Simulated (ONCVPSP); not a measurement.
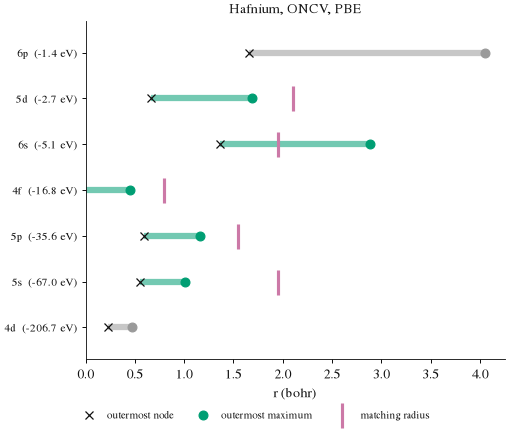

Figure 1. Outer shells of the all-electron reference atom: each bar runs from the outermost node (or the nucleus) to the outermost maximum of u(r); the tick is the radius chosen for the pseudo-wave. Shells without a tick have no pseudo-wave of their own. Levels, nodes and maxima are from ld1.x, scalar-relativistic.

- Radii against the shells: 5s: 1.95 bohr, outside the maximum; 5p: 1.55 bohr, outside the maximum; 4f: 0.80 bohr, outside the maximum; 6s: 1.95 bohr, between node and maximum; 5d: 2.10 bohr, outside the maximum.

**Hf: pseudopotential generation**

Hafnium (Hf, Z = 72), core [Kr] 4d10, reference valence 4f14 5s2 5p6 5d2 6s2, valence charge 26. Computed at this level: ONCV potential, PBE, scalar-relativistic, made with ONCVPSP 4.0.1.

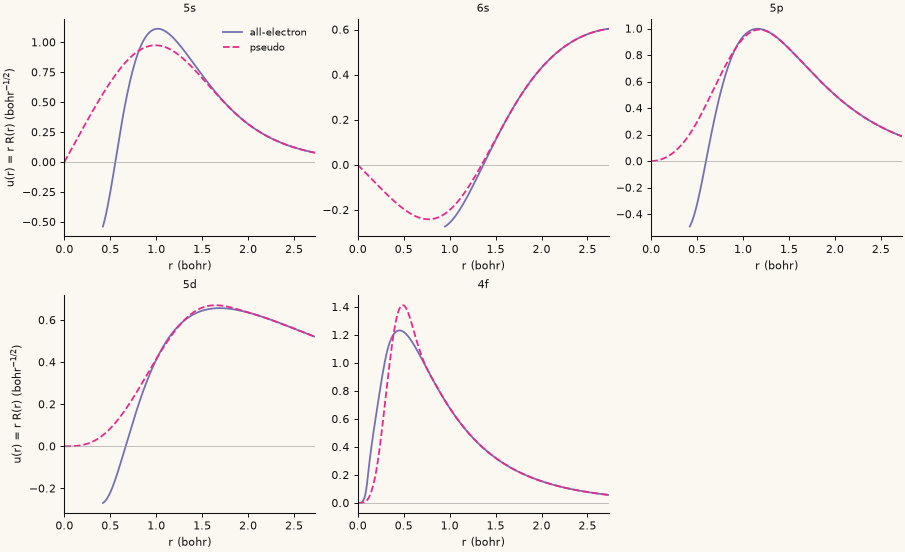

Figure 2. All-electron valence functions (solid) with their pseudo partners (dashed). The innermost oscillations of some all-electron curves aren't drawn. Reference configuration 4f14 5s2 5p6 5d2 6s2.

- Matching radii: 5s at 1.95 bohr; 6s at 1.95 bohr; 5p at 1.55 bohr; 5d at 2.10 bohr; 4f at 0.80 bohr. The curves merge smoothly, so the plot gives these only roughly.
- Nodes of the pseudo-waves: 5s has no node; 6s has a node at about 1.3 bohr; 5p has no node; 5d has no node; 4f has no node. A node in 6s is expected, since a lower shell of the same l is also in the valence and the two must stay orthogonal.
- Cutoffs needed: 169 Ha (loose) and 515 Ha (tight), as the cutoffs at which the residual kinetic energy of the hardest occupied pseudo-wave falls to 1 and 0.1 mHa per electron. The potential isn't sound: its ghost test gives GHOST(-) flagged for s at -724.3 eV, p at -349.2 eV, d at -98.8 eV; GHOST(+) flagged for s at 110.9 eV.

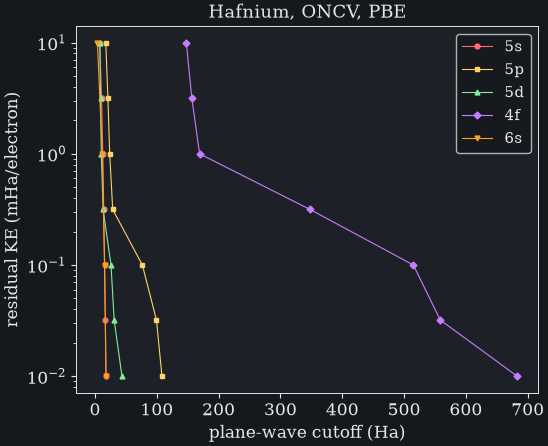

Figure 3. Residual kinetic energy of the pseudo-waves (the first of each channel, and further valence shells) beyond the plane-wave cutoff, as the generator prints it.

- Cutoffs for the occupied states: 169 Ha for 1 mHa and 515 Ha for 0.1 mHa per electron. The first is set by 4f.
- Hardest wave at 1 mHa per electron: 4f, with rc = 0.80 bohr and qcut = 18.3 1/bohr. The optimisation minimises, but can't always remove, the kinetic energy above qcut²/2 = 167.4 Ha, and a larger rc would as a rule soften the wave at some cost in transferability.
- Cutoffs for 1 mHa per electron: 4f: 169 Ha; 5p: 24 Ha; 5s: 13 Ha; 6s: 12 Ha; 5d: 10 Ha.

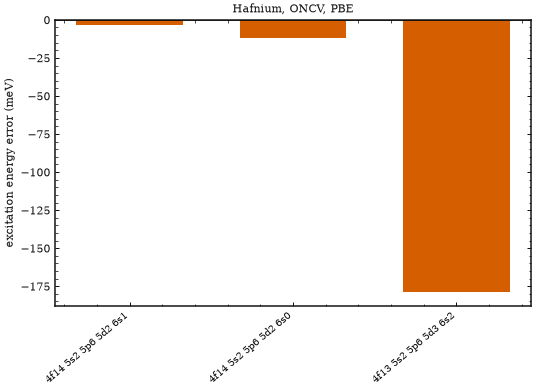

Figure 4. Errors, all-electron minus pseudo, of the energies of valence configurations relative to the unpolarised reference 4f14 5s2 5p6 5d2 6s2. Not all tests gave a result: 1 of 4 tests not solved.

- Worst configuration: 4f13 5s2 5p6 5d3 6s2 (neutral): the error is -179 meV on an all-electron energy of +17.54 eV relative to the reference, or 1 %.
- Errors in meV: 4f14 5s2 5p6 5d2 6s1: -3.5; 4f14 5s2 5p6 5d2 6s0: -12; 4f13 5s2 5p6 5d3 6s2: -179.
- Configurations within 10 meV and within 50 meV: 1 and 2 of 3.

Input and output of the run follow.

### The input
```
# ATOM AND REFERENCE CONFIGURATION
# atsym  z   nc   nv     iexc    psfile
  Hf 72.00    9    5        4      upf
#
#   n    l    f
    1    0    2.00
    2    0    2.00
    2    1    6.00
    3    0    2.00
    3    1    6.00
    3    2   10.00
    4    0    2.00
    4    1    6.00
    4    2   10.00
    4    3   14.00
    5    0    2.00
    5    1    6.00
    5    2    2.00
    6    0    2.00
#
# PSEUDOPOTENTIAL AND OPTIMIZATION
# lmax
    3
#
#   l,   rc,      ep,       ncon, nbas, qcut
    0    1.95    0.00    3    8    6.30
    1    1.55    0.00    5    9    7.20
    2    2.10    0.00    3    6    4.60
    3    0.80    0.00    4    9   18.30
#
# LOCAL POTENTIAL
# lloc, lpopt,  rc(5),   dvloc0
    4    4    0.50    0.00
#
# VANDERBILT-KLEINMAN-BYLANDER PROJECTORs
# l, nproj, debl
    0    2    2.20
    1    2    1.40
    2    1    2.30
    3    1    2.70
#
# MODEL CORE CHARGE
# icmod, fcfact, rcfact
    3    2.75    1.00
#
# LOG DERIVATIVE ANALYSIS
# epsh1, epsh2, depsh
   -4.00    5.00    0.02
#
# OUTPUT GRID
# rlmax, drl
    6.00    0.01
#
# TEST CONFIGURATIONS
# ncnf
    4
# nvcnf
#   n    l    f
    5
    4    3   14.00
    5    0    2.00
    5    1    6.00
    5    2    2.00
    6    0    1.00
#
    5
    4    3   14.00
    5    0    2.00
    5    1    6.00
    5    2    2.00
    6    0    0.00
#
    5
    4    3   14.00
    5    0    2.00
    5    1    6.00
    5    2    1.00
    6    0    0.00
#
    5
    4    3   13.00
    5    0    2.00
    5    1    6.00
    5    2    3.00
    6    0    2.00
#
```

Command:
```bash
oncvpsp.x < Hf.dat > Hf.out
```

### Output (extracts)
```
ONCVPSP  (Optimized Norm-Conservinng Vanderbilt PSeudopotential)
scalar-relativistic version 4.0.1

#   n    l    f        energy (Ha)
    1    0    2.00    -2.3993057E+03
    2    0    2.00    -4.1032280E+02
    2    1    6.00    -3.6025786E+02
    3    0    2.00    -9.3493473E+01
    3    1    6.00    -7.8539285E+01
    3    2   10.00    -6.0851548E+01
    4    0    2.00    -1.8835842E+01
    4    1    6.00    -1.3930869E+01
    4    2   10.00    -7.5950016E+00
    4    3   14.00    -6.1866015E-01
    5    0    2.00    -2.4627984E+00
    5    1    6.00    -1.3073203E+00
    5    2    2.00    -9.8817132E-02
    6    0    2.00    -1.8773180E-01

Reference configufation results
  iterations    34
  all-electron total energy (Ha)   -1.50782169D+04

Begin loop to  construct optimized pseudo wave functions
and semi-local pseudopoentials for all angular momenta

Calculating optimized projector #   1

 for l=   0

    Fraction of norm inside rc  0.969346
    Optimizing pswf for qcut=   6.31 a_B^-1,  ecut=  19.88 Ha
    Residual kinetic energy error=  1.04D-06 Ha

    Energy error per electron        Cutoff
         Ha          eV             Ha
         0.01000     0.27211        7.66
         0.00100     0.02721       12.56
         0.00010     0.00272       15.51
         0.00001     0.00027       17.63

Calculating optimized projector #   2

 for l=   0

    Fraction of norm inside rc  0.076718
    Optimizing pswf for qcut=   6.31 a_B^-1,  ecut=  19.88 Ha
    Residual kinetic energy error=  1.41D-06 Ha

    Energy error per electron        Cutoff
         Ha          eV             Ha
         0.01000     0.27211        3.88
         0.00100     0.02721       11.67
         0.00010     0.00272       15.37
         0.00001     0.00027       17.85

   Wellstate for l =  1  n =  6
     eigenvalue =   0.0927
     asymptotic potential =   0.5927
     half-point radius =  5.2654

Calculating optimized projector #   1

 for l=   1

    Fraction of norm inside rc  0.712679
    Optimizing pswf for qcut=   7.21 a_B^-1,  ecut=  25.97 Ha
    Residual kinetic energy error=  4.56D-04 Ha

    Energy error per electron        Cutoff
         Ha          eV             Ha
         0.01000     0.27211       17.37
         0.00100     0.02721       23.70
         0.00010     0.00272       76.58
         0.00001     0.00027      108.26

Calculating optimized projector #   2

 for l=   1

    Fraction of norm inside rc  0.058468
    Optimizing pswf for qcut=   7.21 a_B^-1,  ecut=  25.97 Ha
    Residual kinetic energy error=  9.77D-05 Ha

    Energy error per electron        Cutoff
         Ha          eV             Ha
         0.01000     0.27211        6.98
         0.00100     0.02721       20.09
         0.00010     0.00272       26.17
         0.00001     0.00027       55.30

Calculating optimized projector #   1

 for l=   2

    Fraction of norm inside rc  0.452771
    Optimizing pswf for qcut=   4.60 a_B^-1,  ecut=  10.56 Ha
    Residual kinetic energy error=  6.76D-04 Ha

    Energy error per electron        Cutoff
         Ha          eV             Ha
         0.01000     0.27211        7.68
         0.00100     0.02721       10.13
         0.00010     0.00272       25.83
         0.00001     0.00027       43.53

Calculating optimized projector #   1

 for l=   3

    Fraction of norm inside rc  0.723390
    Optimizing pswf for qcut=  18.29 a_B^-1,  ecut= 167.32 Ha
    Residual kinetic energy error=  1.05D-03 Ha

    Energy error per electron        Cutoff
         Ha          eV             Ha
         0.01000     0.27211      147.66
         0.00100     0.02721      169.16
         0.00010     0.00272      514.99
         0.00001     0.00027      682.93

Construct Vanderbilt / Kleinmman-Bylander projectors

B matrix Hermiticity error, ll=   0
   1   2    2.5428E-04

  Orthonormal projector coefficients  3.5140E+01  1.3624E+00

B matrix Hermiticity error, ll=   1
   1   2    1.4704E-04

  Orthonormal projector coefficients  2.4703E+01  1.8659E+00

Model core correction analysis
  based on d2Exc/dn_idn_j

d2excae - all-electron derivatives

   -2.265495D-02   -1.172915D-02   -8.398869D-03   -2.480595D-03
   -9.107173D-04
   -1.172899D-02   -2.760277D-02   -2.409655D-02   -8.481929D-03
   -1.528529D-03
   -8.398738D-03   -2.409652D-02   -2.462813D-02   -1.233842D-02
   -2.714485D-03
   -2.480544D-03   -8.481846D-03   -1.233838D-02   -1.776238D-02
   -1.577021D-02
   -9.106654D-04   -1.528323D-03   -2.713960D-03   -1.576725D-02
   -2.516936D-02

d2excps - pseudofunction derivatives with no core correction

   -4.293203D-02   -2.011822D-02   -1.024963D-02   -2.455439D-03
   -1.551627D-03
   -2.011833D-02   -2.426096D-02   -2.247056D-02   -8.032761D-03
   -1.440272D-03
   -1.024951D-02   -2.247036D-02   -2.563054D-02   -1.269386D-02
   -2.622452D-03
   -2.455388D-03   -8.032645D-03   -1.269384D-02   -1.810351D-02
   -1.575661D-02
   -1.551593D-03   -1.440089D-03   -2.621927D-03   -1.575367D-02
   -2.515858D-02

rms 2nd derivative error    4.807732E-03

rmatch, rhocmatch    0.6962   39.2223

Teter function model core charge with specified parameters

d2excps - pseudofunction derivatives with core correction

   -3.886160D-02   -1.877015D-02   -1.011820D-02   -2.450856D-03
   -1.430628D-03
   -1.877014D-02   -2.431898D-02   -2.242348D-02   -8.032760D-03
   -1.445020D-03
   -1.011807D-02   -2.242328D-02   -2.563171D-02   -1.269684D-02
   -2.617375D-03
   -2.450805D-03   -8.032644D-03   -1.269682D-02   -1.810430D-02
   -1.575638D-02
   -1.430588D-03   -1.444812D-03   -2.616850D-03   -1.575344D-02
   -2.515901D-02

rms 2nd derivative error    3.931735E-03

Pseudoatom total energy -301.354325

Diagnostic tests using Vanderbilt-Kleinman-Bylander pseudopotentials
  1 or more projectors used as specified by nproj input data

   l    rcore       rmatch      e in        delta e   norm test  slope test

   0   1.9597517   2.0192540  -2.4627984   0.0000076   1.0001977   1.0001861
   0   1.9597517   2.0192540  -0.1877318   0.0000042   1.0000412   1.0000146

   1   1.5519575   1.5990782  -1.3073203  -0.0000076   1.0001387   1.0001600
   1   1.5519575   1.5990782   0.0926797   0.0000062   1.0003219   1.0003219

   2   2.1056046   2.1695353  -0.0988171  -0.0000278   0.9999653   0.9996361

   3   0.8037147   0.8281173  -0.6186601   0.0000975   1.0000256   0.9999537

 Testing for bound ghosts
   n   l    E NL Schr. Eq   E Basis Diag.   E Cutoff

       0                      -26.616568     68.99  WARNING - GHOST(-)
   1   0       -2.462791       -2.462699     68.99
   2   0       -0.187728       -0.158279     68.99

       1                      -12.832224    164.10  WARNING - GHOST(-)
   2   1       -1.307328       -1.307152    164.10

       2                       -3.629172     27.45  WARNING - GHOST(-)
   3   2       -0.098845       -0.091935     27.45

   4   3       -0.618563       -0.607157    601.61

 Testing for highly-localized positive-energy ghosts
       l    <radius>/rc     E Basis Diag.   E Cutoff

       0        0.825460        4.077257     68.99  WARNING - GHOST(+)

Test configuration 0

   n   l     f        eae           eps        diff
   1   0  2.0000-2399.30568621
   2   0  2.0000 -410.32280412
   2   1  6.0000 -360.25786044
   3   0  2.0000  -93.49347343
   3   1  6.0000  -78.53928473
   3   2 10.0000  -60.85154841
   4   0  2.0000  -18.83584153
   4   1  6.0000  -13.93086894
   4   2 10.0000   -7.59500160
   4   3 14.0000   -0.61866015   -0.61856267    9.75D-05
   5   0  2.0000   -2.46279842   -2.46279081    7.61D-06
   5   1  6.0000   -1.30732029   -1.30732792   -7.63D-06
   5   2  2.0000   -0.09881713   -0.09884496   -2.78D-05
   6   0  2.0000   -0.18773180   -0.18772758    4.22D-06

    Total energies and differences
      AE_ref= -1.50782169D+04  AE_tst= -1.50782169D+04  dif=  0.00D+00
      PS_ref= -3.01354325D+02  PS_tst= -3.01354325D+02  dif=  1.19D-12
      PSP excitation error= -1.19D-12

Test configuration 1

   n   l     f        eae           eps        diff
   1   0  2.0000-2399.56221865
   2   0  2.0000 -410.57774446
   2   1  6.0000 -360.51286416
   3   0  2.0000  -93.74834921
   3   1  6.0000  -78.79416547
   3   2 10.0000  -61.10635536
   4   0  2.0000  -19.09076714
   4   1  6.0000  -14.18576903
   4   2 10.0000   -7.84979571
   4   3 14.0000   -0.87331243   -0.87532187   -2.01D-03
   5   0  2.0000   -2.71739516   -2.71816758   -7.72D-04
   5   1  6.0000   -1.56237824   -1.56242463   -4.64D-05
   5   2  2.0000   -0.33833498   -0.33832541    9.57D-06
   6   0  1.0000   -0.40333574   -0.40339980   -6.41D-05

    Total energies and differences
      AE_ref= -1.50782169D+04  AE_tst= -1.50779237D+04  dif=  2.93D-01
      PS_ref= -3.01354325D+02  PS_tst= -3.01061053D+02  dif=  2.93D-01
      PSP excitation error= -1.29D-04

Test configuration 2

   n   l     f        eae           eps        diff
   1   0  2.0000-2399.86452485
   2   0  2.0000 -410.87786526
   2   1  6.0000 -360.81309086
   3   0  2.0000  -94.04788888
   3   1  6.0000  -79.09371685
   3   2 10.0000  -61.40587446
   4   0  2.0000  -19.39047334
   4   1  6.0000  -14.48549530
   4   2 10.0000   -8.14945118
   4   3 14.0000   -1.17266053   -1.17752452   -4.86D-03
   5   0  2.0000   -3.01650037   -3.01823739   -1.74D-03
   5   1  6.0000   -1.86045423   -1.86059698   -1.43D-04
   5   2  2.0000   -0.61387286   -0.61382108    5.18D-05

    Total energies and differences
      AE_ref= -1.50782169D+04  AE_tst= -1.50774026D+04  dif=  8.14D-01
      PS_ref= -3.01354325D+02  PS_tst= -3.00539651D+02  dif=  8.15D-01
      PSP excitation error= -4.30D-04

Test configuration 3

psatom: WARNING lschvkbb convergence error n,l,iter=   3   2   4
ea(ii),et,emin,emax -1.080333E-01 -1.188366E-01 -1.188366E-01 -1.188366E-01
run_config: WARNING for fully non-local PS atom, stg. 1
 WARNING no output for configuration 4

Test configuration 4

   n   l     f        eae           eps        diff
   1   0  2.0000-2399.60752919
   2   0  2.0000 -410.64932453
   2   1  6.0000 -360.58073622
   3   0  2.0000  -93.86059979
   3   1  6.0000  -78.90572131
   3   2 10.0000  -61.21410000
   4   0  2.0000  -19.17877237
   4   1  6.0000  -14.26487150
   4   2 10.0000   -7.91671227
   4   3 13.0000   -0.90481961   -0.92092437   -1.61D-02
   5   0  2.0000   -2.61079366   -2.64200753   -3.12D-02
   5   1  6.0000   -1.41968357   -1.42043678   -7.53D-04
   5   2  3.0000   -0.13627868   -0.13342652    2.85D-03
   6   0  2.0000   -0.19602461   -0.19840159   -2.38D-03

    Total energies and differences
      AE_ref= -1.50782169D+04  AE_tst= -1.50775724D+04  dif=  6.44D-01
      PS_ref= -3.01354325D+02  PS_tst= -3.00703315D+02  dif=  6.51D-01
      PSP excitation error= -6.58D-03
```

### Key numbers

- outcome: generated, with a ghost state
- cutoffs needed: 169 Ha and 515 Ha (the cutoffs at which the residual kinetic energy of the hardest occupied pseudo-wave falls to 1 and 0.1 mHa per electron)
- ghost test: GHOST(-) flagged for s at -724.3 eV, p at -349.2 eV, d at -98.8 eV; GHOST(+) flagged for s at 110.9 eV
- configuration tests: 1 of 4 tests not solved
- rms error of d²Exc/dni dnj: 4.81 mHa without and 3.93 mHa with the model core
- largest excitation error among the tests solved: -179 meV (all-electron minus pseudo) for 4f13 5s2 5p6 5d3 6s2
- range over which the phases arctan(r R′/R) at the test radius agree within 0.05 rad (a looser test near the poles than one of phase shifts): s: up to about 3.5 Ha; p: over the whole range computed; f: over the whole range computed; d: not judged, the stored energies step over a narrow level
- hardware: 1 CPU thread, shared host
- wall time: 5.8 s

### Notes

The potential has a bound ghost state, so it can't be used as it stands. The scattering phases part by more than π/2 and stay apart in s from about 4.2 Ha: a level there is either far displaced or one that only the pseudo-atom has. Warnings of the program, in the generation or the tests: psatom: WARNING lschvkbb convergence error n,l,iter= 3 2 4.
